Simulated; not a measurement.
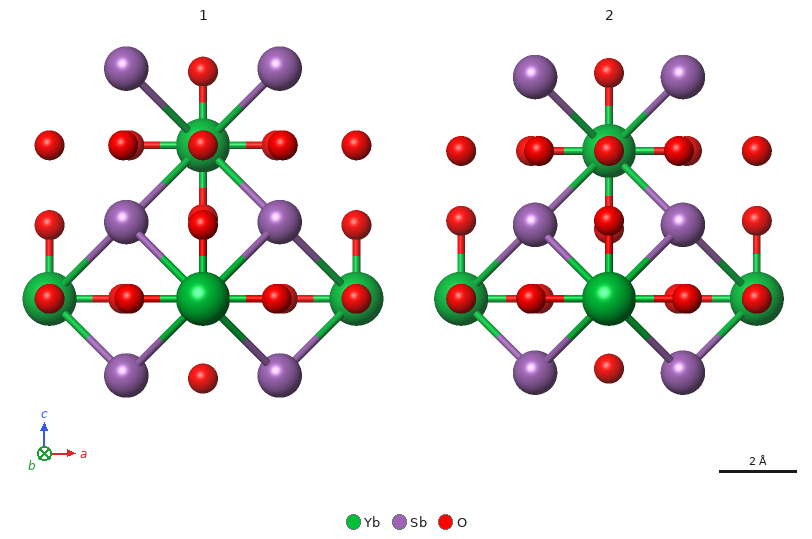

Two geometries of solid YbSb2O6 (a generated structure, set up in Fm-3m) (coarse preliminary run), drawn at one scale. One is the start of a relaxation, the other its converged end. The picture is a ball-and-stick view of the atoms within 5.0 Å of the atom that moves most (axes of the conventional cell (4 times the calculation's cell)), seen along the b axis. Lengths and directions refer to the drawn axes.

Level of theory: DFT PBE, scalar-relativistic, plane waves, PAW. Settings: plane-wave cutoff 420 eV; k-point mesh 4 × 4 × 4; occupations gaussian; smearing width 0.1 eV; collinear spin; cell and atoms relaxed; force threshold 0.04 eV/Å; at most 70 steps.

**Which geometry has the lower energy?**

Structure 2 is the relaxed one. After 4 accepted moves (6 points after the start) the energy has fallen by 194 meV per atom. The largest force component goes from 3.3 to 0.00092 eV/Å. Pressure: 2.64 GPa at the start and −0.02 GPa at the end. At 2 points the geometry stayed and the basis and grid were re-selected for the new cell (energy shift of 3.2 meV per atom at most each time). The largest moves relative to the cell, 0.18 Å, are those of O atoms. Sb and Yb stay in place. The volume changes by −10.6 %, with a = b = c 8.022 → 7.728 Å (−3.7 %). Near-neighbour distances that change, for instance: Sb–Yb 3.474 → 3.346 Å, O–Yb 1.925 → 2.037 Å. The space group stays Fm-3m (No. 225). The program noted that the starting moments weren't kept. The run may lie on a higher electronic state than the lowest, so the end point isn't shown to be the ground-state structure.

Limits of the set-up: 4f states are treated without a Hubbard U.

Run time: the PBE cell relaxation behind this (9 atoms in its input) took 1.7 min on one thread of Arm Neoverse V1, with a peak memory of 0.5 GiB. Command: `dft run input.yaml --threads 1 --pin off --max-ram 2048MiB --backend cpu --events-out ev --progress --plain --runs-dir out`. The host was shared, and the program was a development build.
